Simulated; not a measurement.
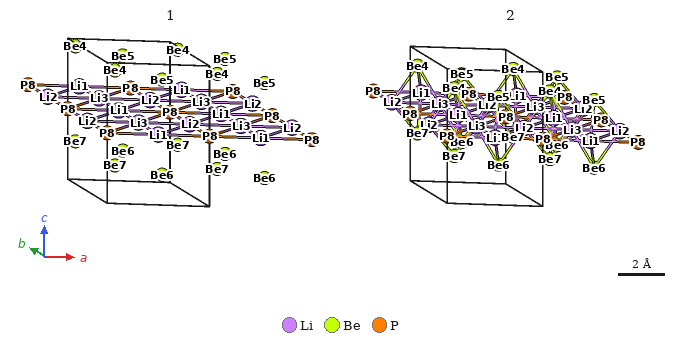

Two geometries of a crystal of Li₃Be₄P (a generated structure, set up in P6/mmm) (coarse preliminary run), drawn at one scale. One is the start of a relaxation, the other its converged end. The picture is a ball-and-stick view of the cell of the calculation, repeated 2 × 2 × 1 with one cell outlined, seen slightly off an axis.

Theory: DFT PBE, scalar-relativistic, plane waves, PAW. (plane-wave cutoff 420 eV; k-point mesh 6 × 6 × 4; occupations gaussian; smearing width 0.1 eV; no spin polarisation; cell and atoms relaxed; force threshold 0.04 eV/Å; at most 70 steps)

Which geometry has the lower energy?

Answer. Structure 1 is the relaxed one. After 5 accepted moves (6 points after the start) the energy has fallen by 578 meV per atom. The largest force component goes from 3.5 to 0.007 eV/Å. Pressure: 18.63 GPa at the start and 0.09 GPa at the end. At 1 point the geometry stayed and the basis and grid were re-selected for the new cell (energy shift of 0.6 meV per atom at most each time). The largest moves relative to the cell, 0.55 Å, are those of Be4, Be5, Be6 and Be7. Be6 goes along −c. Li and P stay in place. Cell: a = b 4.282 → 4.585 Å (+7.1 %), c 6.167 → 6.457 Å (+4.7 %). Volume +20.1 %. Near-neighbour distances that change, for instance: Be4–Be7 3.058 → 2.095 Å, Li1–Be4 1.986 → 2.551 Å, Li1–Li2 2.141 → 2.293 Å, Li1–P8 2.141 → 2.293 Å. New near contacts form: Be4–Be7 (3.06 → 2.09 Å), Be5–Be6 (3.06 → 2.09 Å). The space group stays P6/mmm (No. 191). Cost: 23 s on 1 thread of Arm Neoverse V1, with other jobs on the host, peak memory 0.37 GiB.
